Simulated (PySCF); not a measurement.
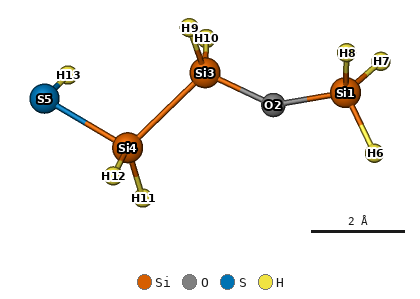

The structure (ball-and-stick view, seen at a tilt; atoms are numbered from 1 in the order of the input).

Core-level calculation, with input and output: Si3H8SO

Si3H8SO, SMILES [SiH3]O[SiH2][SiH2]S, computed with delta-SCF UKS HF, pcX-2 on the ionised atom, pcseg-1 elsewhere, spin-free X2C (PySCF 2.14.0).

Figures and captions count atoms from 1; the log counts them from 0 in places.

**The input**
```
{"job": {"kind": "xps", "xc": "HF"}, "charge": 0, "multiplicity": 1}
Si     2.879221     0.023339     0.008883
O      1.234466    -0.128074    -0.143988
Si    -0.238793     0.571532     0.179234
Si    -1.970999    -0.978618    -0.075334
S     -3.797918     0.135698     0.221784
H      3.501866    -1.293813    -0.300769
H      3.393448     1.055048    -0.941311
H      3.233140     0.429224     1.403412
H     -0.266233     1.116714     1.572670
H     -0.490709     1.708399    -0.764274
H     -1.934094    -1.667061    -1.402972
H     -1.983304    -2.009626     1.003734
H     -3.554566     1.020158    -0.771351
```

The first line tells a small driver script what to run in PySCF; the rest is the geometry in Å.

Machine: 1 CPU thread, shared host.

Command:
```bash
OMP_NUM_THREADS=1 python <driver script> task.json out
```

**Output**
```
ground state, core basis on atom 0 (Si), 168 functions
  cycle   1  E = -1346.49916794  |g| = 5.86e-01
  cycle   2  E = -1346.58040284  |g| = 3.43e-01
  cycle   3  E = -1346.60450743  |g| = 7.25e-02
  cycle   4  E = -1346.60639883  |g| = 1.51e-02
  cycle   5  E = -1346.60651232  |g| = 3.15e-03
  cycle   6  E = -1346.60651937  |g| = 8.73e-04
  cycle   7  E = -1346.60651995  |g| = 2.28e-04
  E(ground) = -1346.60651995 Eh
hole in Si 1s of atom 0
  cycle   1  E = -1277.63342817  |g| = 4.31e+00
  cycle   2  E = -1278.58101759  |g| = 9.88e-01
  cycle   3  E = -1278.66801938  |g| = 8.98e-02
[... 85 cycles left out ...]
  cycle   9  E = -1255.60205421  |g| = 2.70e-04
  E(ion) = -1255.60205421 Eh   <S^2> = 0.7538   hole on atom = 1.000   binding energy = 2478.004 eV
hole in S 2p of atom 4
  cycle   1  E = -1340.02912307  |g| = 1.48e+00
  cycle   2  E = -1340.39875139  |g| = 5.26e-01
  cycle   3  E = -1340.45019188  |g| = 2.88e-02
  cycle   4  E = -1340.45089682  |g| = 1.31e-02
  cycle   5  E = -1340.45109177  |g| = 7.91e-03
  cycle   6  E = -1340.45120178  |g| = 4.65e-03
  cycle   7  E = -1340.45125085  |g| = 2.14e-03
  cycle   8  E = -1340.45126353  |g| = 7.07e-04
  cycle   9  E = -1340.45126476  |g| = 2.05e-04
  E(ion) = -1340.45126476 Eh   <S^2> = 0.7660   hole on atom = 1.001   binding energy = 169.139 eV
  2p3/2 = 168.725 eV   2p1/2 = 169.909 eV
```

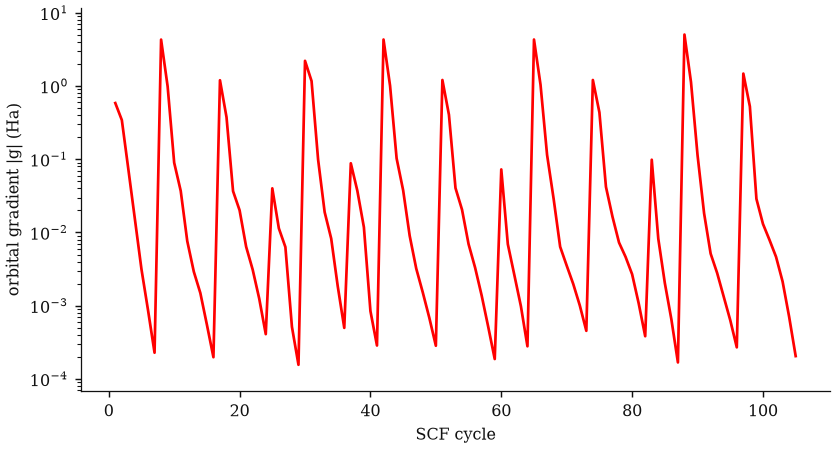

Convergence of the self-consistent field: orbital gradient |g| against the SCF cycle. All cycles printed in the log are drawn one after another.

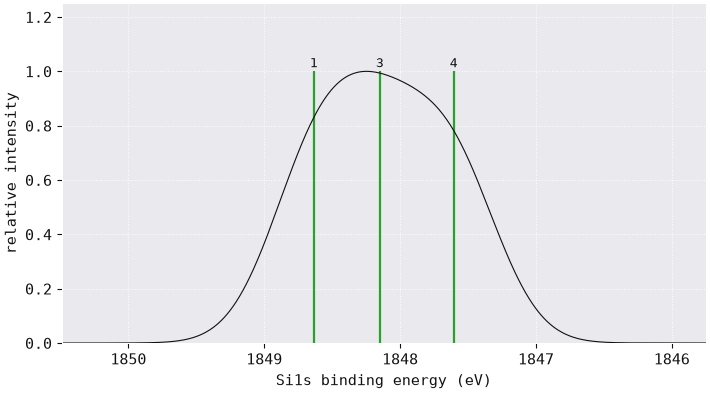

Si1s binding energies by ΔSCF of the atoms computed, labelled by atom number, with a Gaussian envelope of 0.8 eV full width. They run from 1847.60 eV (atom 4) to 1848.63 eV (atom 1).

**Key numbers**

- outcome: converged
- wall time: 54 s
- peak memory: 0.74 GiB

Hardware: one thread of Arm Neoverse V2. The machine was shared with other jobs.
